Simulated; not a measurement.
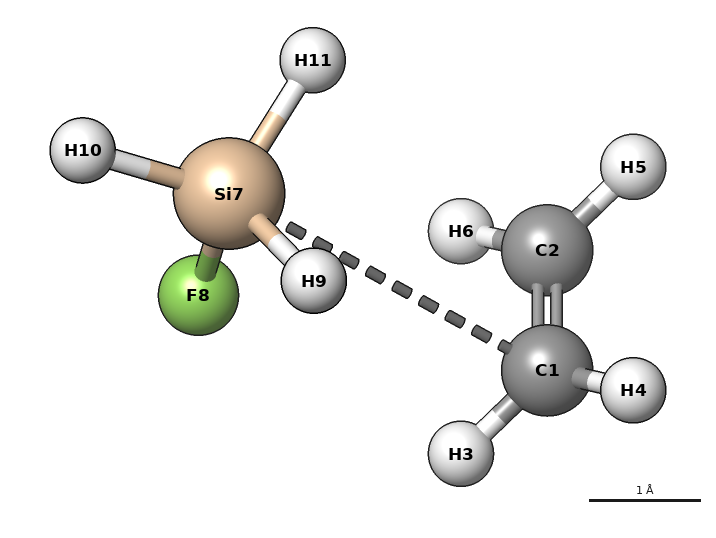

Two molecules or ions; the broken line marks their closest contact (measured against van der Waals radii). Geometry: a pair of rigid molecules at a changed separation. Program: an electronic-structure code.

Which two species are they?

C2H4 and FH3Si (`C=C.F[SiH3]`).

How long is the contact?

C1···Si7 is 3.47 Å.

Give the counterpoise-corrected interaction energy (kcal/mol, monomers kept as in the pair) with RHF-CCSD(T) (frozen core)/def2-TZVPPD.

| level | interaction energy (kcal/mol) |
| --- | --- |
| RHF-CCSD(T) (frozen core)/def2-TZVPPD | −1.3 |

Cost: 3 timed runs behind this (CCSD(T)/def2-TZVPPD; inputs of 5 to 11 atoms) needed 21 to 90 s of wall time each, on 4 threads of Intel Xeon 6975P-C. The hosts were shared with other jobs. The program was a development build.
